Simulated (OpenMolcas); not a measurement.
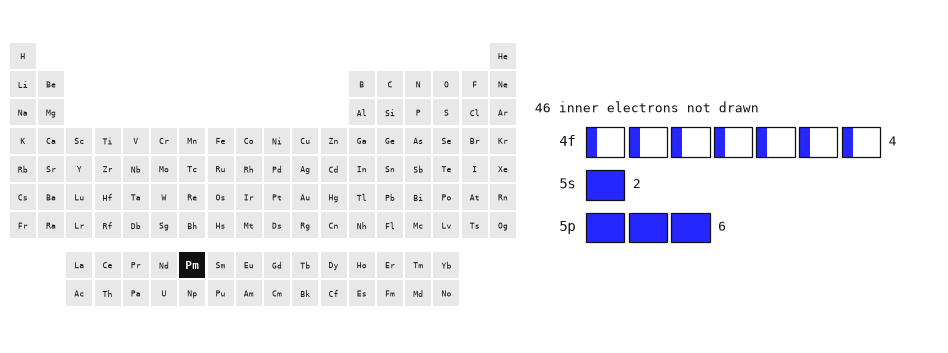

Left, the place of promethium in the periodic table; right, the outer shells of the leading configuration of the lowest level: a box for each of the 2l + 1 orbitals, shaded by the share of the shell that is filled, with the electron count at the right.

Multiconfigurational calculation: Pm³⁺ complex (part 1 of 2)

- system: Pm³⁺ with 8 ligands (F; cube, 2.495 Å), embedded in CaF2 by model potentials and point charges, whose field is part of the energies.
- method: state-averaged CASSCF, active space 4 electrons in the shell 4f, basis ANO-RCC-VDZP on the metal and ANO-RCC-VDZP on the ligands, DKH2 scalar Hamiltonian, spin-orbit coupling by RASSI with atomic mean-field integrals (OpenMolcas)

## Input file
```
&GATEWAY
Basis set
Pm.ANO-RCC-VDZP.
Pm1 0.0 0.0 0.0 Angstrom
End of basis
Basis set
F.ANO-RCC-VDZP.
L1 1.440489 1.440489 1.440489 Angstrom
L2 1.440489 1.440489 -1.440489 Angstrom
L3 1.440489 -1.440489 1.440489 Angstrom
L4 1.440489 -1.440489 -1.440489 Angstrom
End of basis
Basis set
Ca.EMB-AIMP.Pascual.0s.0s.ECP.CaF2.
PseudoCharge
* 21 symmetry-unique lattice sites within 7.6 angstrom
End of basis
Basis set
F.EMB-AIMP.Pascual.0s.0s.ECP.CaF2.
PseudoCharge
* 40 symmetry-unique lattice sites within 7.6 angstrom
End of basis
Symmetry
XYZ
AngMom=0.0 0.0 0.0
AMFI
RICD
XField
1348 Angstrom 0
* Evjen-weighted lattice charges
&SEWARD
&RASSCF
FileOrb=start.orb
Symmetry=1
Spin=5
nActEl=4 0 0
Inactive=35 32
Ras2=0 7
CIRoot=35 35 1
SDav=35
CIMx=300
Iter=150 100
PrWF=0.3
OrbListing=Nothing
MaxOrb=0
LevShft=1.0
>>> COPY $Project.JobIph JOB001
&RASSCF
FileOrb=start.orb
Symmetry=1
Spin=3
nActEl=4 0 0
Inactive=35 32
Ras2=0 7
CIRoot=162 162 1
SDav=210
CIMx=300
Iter=150 100
PrWF=0.3
OrbListing=Nothing
MaxOrb=0
CIOnly
LevShft=1.0
>>> COPY $Project.JobIph JOB002
&RASSCF
FileOrb=start.orb
Symmetry=1
Spin=1
nActEl=4 0 0
Inactive=35 32
Ras2=0 7
CIRoot=162 162 1
SDav=196
CIMx=300
Iter=150 100
PrWF=0.3
OrbListing=Nothing
MaxOrb=0
CIOnly
LevShft=1.0
>>> COPY $Project.JobIph JOB003
&RASSI
NrOfJobIphs=3 33 106 31
1 2 3 4 5 6 7 8 9 10 11 12 13 14 15 16 17 18 19 20 21 22 23 24 25 26 27
28 29 30 31 32 33
1 2 3 4 5 6 7 8 9 10 11 12 13 14 15 16 17 18 19 20 21 22 23 24 25 26 27
28 29 30 31 32 33 34 35 36 37 38 39 40 41 42 43 44 45 46 47 48 49 50 51
52 53 54 55 56 57 58 59 60 61 62 63 64 65 66 67 68 69 70 71 72 73 74 75
76 77 78 79 80 81 82 83 84 85 86 87 88 89 90 91 92 93 94 95 96 97 98 99
100 101 102 103 104 105 106
1 2 3 4 5 6 7 8 9 10 11 12 13 14 15 16 17 18 19 20 21 22 23 24 25 26 27
28 29 30 31
IphNames
JOB001
JOB002
JOB003
EJob
SpinOrbit
DIPRint=1.0
SOCoupling=1000.0
Subsets=2
Property=9
'ANGMOM' 1 'ANGMOM' 2 'ANGMOM' 3 'MLTPL  1' 1 'MLTPL  1' 2 'MLTPL  1' 3
'AMFI' 1 'AMFI' 2 'AMFI' 3
SOProperty=3
'ANGMOM' 1 'ANGMOM' 2 'ANGMOM' 3
```

The file start.orb holds starting orbitals from an earlier step. A driver script formed the levels outside the program, from RASSI's spin-orbit matrix and the active-space energies, averaged over the components of each term or state.

Hardware: 1 thread of Intel Xeon (Sapphire Rapids), 16 GiB of memory available, shared host.

Command:
```bash
OMP_NUM_THREADS=1 MOLCAS_MEM=2457 MOLCAS_PROJECT=a pymolcas a.inp > a.log  # once for each step of the input, in one work folder
```

## The program's output (extracts)
```
--- SEWARD ---
Basis set label: PM.ANO-RCC...7S6P4D2F1G.

      Electronic valence basis set:
      ------------------
      Associated Effective Charge  61.000000 au
      Associated Actual Charge     61.000000 au
      Nuclear Model: Point charge

      Shell  nPrim  nBasis  Cartesian Spherical Contaminant
         s      25       7        X
         p      22       6        X
         d      15       4                 X
         f      11       2                 X
         g       4       1                 X
                  Relativistic Douglas-Kroll-Hess integrals:
                    - DKH order of Hamiltonian: 2
                    - DKH order of Properties : 0
                  Atomic mean-field integrals
--- RASSCF ---
Wave function specifications:
      -----------------------------

      Number of closed shell electrons         134
      Number of electrons in active shells       4
      Max number of holes in RAS1 space          0
      Max nr of electrons in RAS3 space          0
      Number of inactive orbitals               67
      Number of active orbitals                  7
      Number of secondary orbitals             106
      Spin quantum number                      2.0
      State symmetry                             1
Orbital specifications:
      -----------------------

      Symmetry species                           1   2
                                                ag  au
      Frozen orbitals                            0   0
      Inactive orbitals                         35  32
      Active orbitals                            0   7
      RAS1 orbitals                              0   0
      RAS2 orbitals                              0   7
      RAS3 orbitals                              0   0
      Secondary orbitals                        57  49
      Deleted orbitals                           0   0
      Number of basis functions                 92  88
      Number of CSFs                            35
      Number of root(s) required                35
      Iter CI   SX   CI       RASSCF       Energy    max ROT     max BLB   max BLB  Level Ln srch  Step   QN
          iter iter root      energy       change     param      element    value   shift minimum  type update
 Nr of preliminary CI iterations:   1
      Total energies have been shifted. Add               -10000.00 au
        1   1    9    0  -809.67461765    0.00E+00  -5.98E-02   14  53 2 -3.10E-01*  0.93   0.00    SX    NO
        2   1    9    0  -810.42462490   -7.50E-01* -2.00E-02    7  50 2 -5.48E-02*  0.49   0.00    SX    NO
        3   1    9    0  -810.52396782   -9.93E-02*  8.51E-03   17  57 1  2.46E-02*  0.49   0.00    SX    NO
        4   1    9    0  -810.54309184   -1.91E-02*  4.13E-03   30  36 1 -1.12E-02*  0.52   0.00    SX    NO
        5   1    8    0  -810.54754792   -4.46E-03* -3.79E-03   22  49 2  5.31E-03*  0.52   1.98    LS   YES
        6   1    8    0  -810.54899157   -1.44E-03* -1.32E-03   10  36 1  4.62E-03*  0.53   1.06    QN   YES
        7   1    7    0  -810.54921724   -2.26E-04* -4.73E-04   11  48 2 -1.47E-03*  0.53   1.11    QN   YES
        8   1    7    0  -810.54926018   -4.29E-05* -1.94E-04   20  38 1  5.50E-04*  0.53   1.41    LS   YES
        9   1    7    0  -810.54926419   -4.01E-06*  1.87E-04   12  52 2 -8.63E-04*  0.53   1.00    QN   YES
       10   1    6    0  -810.54926803   -3.84E-06* -1.19E-04   10  36 1 -3.18E-04*  0.53   1.16    QN   YES
       11   1    5    0  -810.54926879   -7.63E-07*  3.00E-05    9  52 2  4.50E-05   0.53   1.13    QN   YES
       12   1    5    0  -810.54926885   -5.88E-08* -7.80E-06   11  37 1  1.69E-05   0.53   1.15    QN   YES
       13   1    4    0  -810.54926886   -4.91E-09   2.26E-06   12  49 2 -5.94E-06   0.53   1.27    QN   YES
      Convergence after 13 iterations
       14   1    4    0  -810.54926886   -5.77E-10   2.26E-06   12  49 2 -1.75E-06   0.53   1.27    QN   YES
      Natural orbitals and occupation numbers for root  1
      sym 2:   0.985774   0.085721   0.794380   0.265723   0.218487   0.734975   0.914940
      Natural orbitals and occupation numbers for root  2
      sym 2:   0.199006   0.107188   0.904805   0.772436   0.229378   0.986135   0.801052
      Natural orbitals and occupation numbers for root  3
      sym 2:   0.261725   0.088010   0.739117   0.218240   0.981068   0.799591   0.912248
::    RASSCF root number  1 Total energy: -10810.61966212
::    RASSCF root number  2 Total energy: -10810.61966212
::    RASSCF root number  3 Total energy: -10810.61966212
::    RASSCF root number  4 Total energy: -10810.61914698
::    RASSCF root number  5 Total energy: -10810.61914698
::    RASSCF root number  6 Total energy: -10810.61730695
::    RASSCF root number  7 Total energy: -10810.61730695
::    RASSCF root number  8 Total energy: -10810.61730695
::    RASSCF root number  9 Total energy: -10810.61703352
::    RASSCF root number 10 Total energy: -10810.61690170
::    RASSCF root number 11 Total energy: -10810.61690170
::    RASSCF root number 12 Total energy: -10810.61690170
::    RASSCF root number 13 Total energy: -10810.61615271
::    RASSCF root number 14 Total energy: -10810.54963681
::    RASSCF root number 15 Total energy: -10810.54963681
::    RASSCF root number 16 Total energy: -10810.54963681
::    RASSCF root number 17 Total energy: -10810.54952233
::    RASSCF root number 18 Total energy: -10810.54952233
::    RASSCF root number 19 Total energy: -10810.54952233
::    RASSCF root number 20 Total energy: -10810.54933089
::    RASSCF root number 21 Total energy: -10810.54735865
::    RASSCF root number 22 Total energy: -10810.51158532
::    RASSCF root number 23 Total energy: -10810.51158532
::    RASSCF root number 24 Total energy: -10810.51158532
::    RASSCF root number 25 Total energy: -10810.50986136
::    RASSCF root number 26 Total energy: -10810.50928184
::    RASSCF root number 27 Total energy: -10810.50928184
::    RASSCF root number 28 Total energy: -10810.50928184
::    RASSCF root number 29 Total energy: -10810.50886991
::    RASSCF root number 30 Total energy: -10810.50886991
--- RASSCF ---
Wave function specifications:
      -----------------------------

      Number of closed shell electrons         134
      Number of electrons in active shells       4
      Max number of holes in RAS1 space          0
      Max nr of electrons in RAS3 space          0
      Number of inactive orbitals               67
      Number of active orbitals                  7
      Number of secondary orbitals             106
      Spin quantum number                      1.0
      State symmetry                             1
Orbital specifications:
      -----------------------

      Symmetry species                           1   2
                                                ag  au
      Frozen orbitals                            0   0
      Inactive orbitals                         35  32
      Active orbitals                            0   7
      RAS1 orbitals                              0   0
      RAS2 orbitals                              0   7
      RAS3 orbitals                              0   0
      Secondary orbitals                        57  49
      Deleted orbitals                           0   0
      Number of basis functions                 92  88
      Number of CSFs                           210
      Number of root(s) required               162
      Iter CI   SX   CI       RASSCF       Energy    max ROT     max BLB   max BLB  Level Ln srch  Step   QN
          iter iter root      energy       change     param      element    value   shift minimum  type update
 Nr of preliminary CI iterations:   1
        1   1    0    0-10810.45587920    0.00E+00   0.00E+00   34  41 2 -7.82E-03*  0.00   0.00    SX    NO
      Natural orbitals and occupation numbers for root  1
      sym 2:   0.552307   0.524758   0.611675   0.535759   0.564482   0.597909   0.613110
      Natural orbitals and occupation numbers for root  2
      sym 2:   0.577104   0.526081   0.616915   0.608246   0.590008   0.538511   0.543135
      Natural orbitals and occupation numbers for root  3
      sym 2:   0.536986   0.525420   0.611736   0.546835   0.614576   0.593181   0.571265
::    RASSCF root number  1 Total energy: -10810.53628591
::    RASSCF root number  2 Total energy: -10810.53628591
::    RASSCF root number  3 Total energy: -10810.53628591
::    RASSCF root number  4 Total energy: -10810.53624151
::    RASSCF root number  5 Total energy: -10810.53624151
::    RASSCF root number  6 Total energy: -10810.53624151
::    RASSCF root number  7 Total energy: -10810.53623870
::    RASSCF root number  8 Total energy: -10810.53623870
::    RASSCF root number  9 Total energy: -10810.53623691
::    RASSCF root number 10 Total energy: -10810.53601154
::    RASSCF root number 11 Total energy: -10810.53601154
::    RASSCF root number 12 Total energy: -10810.53601154
::    RASSCF root number 13 Total energy: -10810.53585707
::    RASSCF root number 14 Total energy: -10810.53585707
::    RASSCF root number 15 Total energy: -10810.53585707
::    RASSCF root number 16 Total energy: -10810.51446325
::    RASSCF root number 17 Total energy: -10810.51446325
::    RASSCF root number 18 Total energy: -10810.51446325
::    RASSCF root number 19 Total energy: -10810.51334648
::    RASSCF root number 20 Total energy: -10810.51334648
::    RASSCF root number 21 Total energy: -10810.51334648
::    RASSCF root number 22 Total energy: -10810.51292650
::    RASSCF root number 23 Total energy: -10810.51292650
::    RASSCF root number 24 Total energy: -10810.51234114
::    RASSCF root number 25 Total energy: -10810.51234114
::    RASSCF root number 26 Total energy: -10810.51234114
::    RASSCF root number 27 Total energy: -10810.50649007
::    RASSCF root number 28 Total energy: -10810.50521699
::    RASSCF root number 29 Total energy: -10810.50521699
::    RASSCF root number 30 Total energy: -10810.50521699
--- RASSCF ---
Wave function specifications:
      -----------------------------

      Number of closed shell electrons         134
      Number of electrons in active shells       4
      Max number of holes in RAS1 space          0
      Max nr of electrons in RAS3 space          0
      Number of inactive orbitals               67
      Number of active orbitals                  7
      Number of secondary orbitals             106
      Spin quantum number                      0.0
      State symmetry                             1
Orbital specifications:
      -----------------------

      Symmetry species                           1   2
                                                ag  au
      Frozen orbitals                            0   0
      Inactive orbitals                         35  32
      Active orbitals                            0   7
      RAS1 orbitals                              0   0
      RAS2 orbitals                              0   7
      RAS3 orbitals                              0   0
      Secondary orbitals                        57  49
      Deleted orbitals                           0   0
      Number of basis functions                 92  88
      Number of CSFs                           196
      Number of root(s) required               162
      Iter CI   SX   CI       RASSCF       Energy    max ROT     max BLB   max BLB  Level Ln srch  Step   QN
          iter iter root      energy       change     param      element    value   shift minimum  type update
 Nr of preliminary CI iterations:   1
        1   1    0    0-10810.38661804    0.00E+00   0.00E+00   34  41 2 -1.39E-02*  0.00   0.00    SX    NO
      Natural orbitals and occupation numbers for root  1
      sym 2:   0.350390   0.263591   0.911205   0.319736   0.745840   0.761336   0.647903
      Natural orbitals and occupation numbers for root  2
      sym 2:   0.528172   0.263591   0.866493   0.558870   0.700911   0.851042   0.230921
      Natural orbitals and occupation numbers for root  3
      sym 2:   0.304492   0.183233   0.831610   0.518176   0.553068   0.859923   0.749499
::    RASSCF root number  1 Total energy: -10810.48726296
::    RASSCF root number  2 Total energy: -10810.48726296
::    RASSCF root number  3 Total energy: -10810.48721250
::    RASSCF root number  4 Total energy: -10810.48721250
::    RASSCF root number  5 Total energy: -10810.48721250
::    RASSCF root number  6 Total energy: -10810.48623579
::    RASSCF root number  7 Total energy: -10810.48623579
::    RASSCF root number  8 Total energy: -10810.48623579
::    RASSCF root number  9 Total energy: -10810.48594766
::    RASSCF root number 10 Total energy: -10810.48563695
::    RASSCF root number 11 Total energy: -10810.48563695
::    RASSCF root number 12 Total energy: -10810.48563695
::    RASSCF root number 13 Total energy: -10810.48537444
::    RASSCF root number 14 Total energy: -10810.48537444
::    RASSCF root number 15 Total energy: -10810.48477221
::    RASSCF root number 16 Total energy: -10810.48477221
::    RASSCF root number 17 Total energy: -10810.48477221
::    RASSCF root number 18 Total energy: -10810.47119682
::    RASSCF root number 19 Total energy: -10810.47119682
::    RASSCF root number 20 Total energy: -10810.47119682
::    RASSCF root number 21 Total energy: -10810.47106659
::    RASSCF root number 22 Total energy: -10810.47106659
::    RASSCF root number 23 Total energy: -10810.46070687
::    RASSCF root number 24 Total energy: -10810.46047500
::    RASSCF root number 25 Total energy: -10810.46047500
::    RASSCF root number 26 Total energy: -10810.46047500
::    RASSCF root number 27 Total energy: -10810.46033242
::    RASSCF root number 28 Total energy: -10810.46033242
::    RASSCF root number 29 Total energy: -10810.45769620
::    RASSCF root number 30 Total energy: -10810.45769620
```

(Continued in part 2.) Outcome of the run: converged.

The OpenMolcas run behind this (21 atoms in its input) needed 2.1 min on one thread of Intel Xeon Platinum 8488C (Sapphire Rapids). The machine was shared with other jobs, which can slow a run.
